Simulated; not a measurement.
**Run report: C2H5ClSi (charge +1), single-point calculation**

- system: C2H5ClSi, charge +1, multiplicity 2
- method: MP2/def2-SVP, UHF

The geometry was optimised with PBE0/def2-SVP.

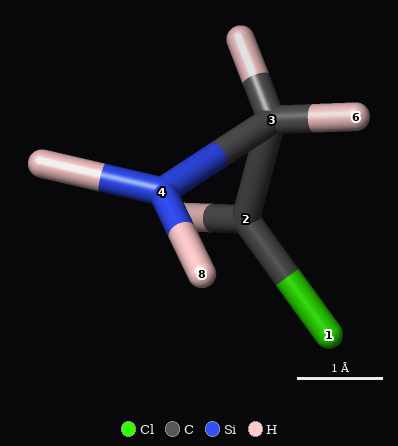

Fig. 1: The structure as given in the input (stick view, seen at a tilt; atoms are numbered from 1 in the order of the input). Bond lengths as drawn: C–C 1.46 Å, C–Cl 1.69 Å, C–H 1.10 Å, C–Si 1.89 Å and H–Si 1.47 to 1.48 Å.

Key numbers

- outcome: converged
- total energy: −826.932858 hartree
- SCF energy: −826.447370 hartree
- MP2 energy: −826.932858 hartree
- correlation energy: −0.485487 hartree
- basis functions: 89
- ⟨S²⟩: 0.773
- SCF solution under orbital rotations: stable
- hardware: 1 thread of Intel Xeon @ 2.90GHz (Ice Lake), 64 GiB of memory available, shared host
- wall time: 2.2 s
- peak memory: 0.19 GiB

The input
```yaml
crystal:
  periodic: [false, false, false]
  atoms:
    - symbol: Cl
      position_ang: [-0.675726, -0.470650, -2.182434]
    - symbol: C
      position_ang: [-0.317354, 0.468219, -0.828768]
    - symbol: C
      position_ang: [0.916289, 0.313484, -0.072825]
    - symbol: Si
      position_ang: [-0.308082, -0.632800, 1.020349]
    - symbol: H
      position_ang: [-0.966422, 1.344334, -0.689509]
    - symbol: H
      position_ang: [1.691824, -0.328324, -0.512177]
    - symbol: H
      position_ang: [1.281481, 1.226554, 0.419417]
    - symbol: H
      position_ang: [-0.496074, -2.071983, 0.759056]
    - symbol: H
      position_ang: [-1.037136, 0.104965, 2.069692]
basis:
  gaussian: {orbitals: def2-SVP}
total_charge: 1
magnetization: {spin_polarized: true, initial_magnetization: 1}
correlation: {method: mp2, frozen_orbitals: {C: 1, Cl: 5, H: 0, Si: 5}}
```

Launch command:
```bash
dft run in.yaml --threads 1 --pin off --max-ram 3480MiB --events-out events.jsonl --progress --plain --runs-dir runs
```

Log
```
Functional definition: HF
  name "HF"
  exchange = exact_x
  correlation = 0
878 factors; integrals over basis functions are off by at most 1.3e-3 eV
mean field evaluation 1: about -22485.8489 eV, gradient 2.1e1 eV
mean field evaluation 2: about -22485.8539 eV, gradient 2.1e1 eV
mean field evaluation 4: about -22488.6946 eV, gradient 2.5e0 eV
mean field evaluation 8: about -22488.7764 eV, gradient 2.6e-1 eV
mean field -22488.77860652 eV, -826.4473703481 hartree, gradient 4.8e-6 eV, S^2 0.773208; 1 other end points of the search recorded, 0 dependent functions left out
12 core orbitals not correlated: weight in the atoms' cores, before any rotation towards them, 1.000 or more for the frozen orbitals, at most 0.000 for the correlated occupied ones
reference -22488.77860652 eV, -826.4473703481 hartree; 12, 11 occupied and 65, 66 virtual orbitals, 878 factors
second order -13.21078311 eV of doubles, -0.00000000 eV of singles
Total energy: -22501.98938964 eV, -826.9328576729 hartree
```
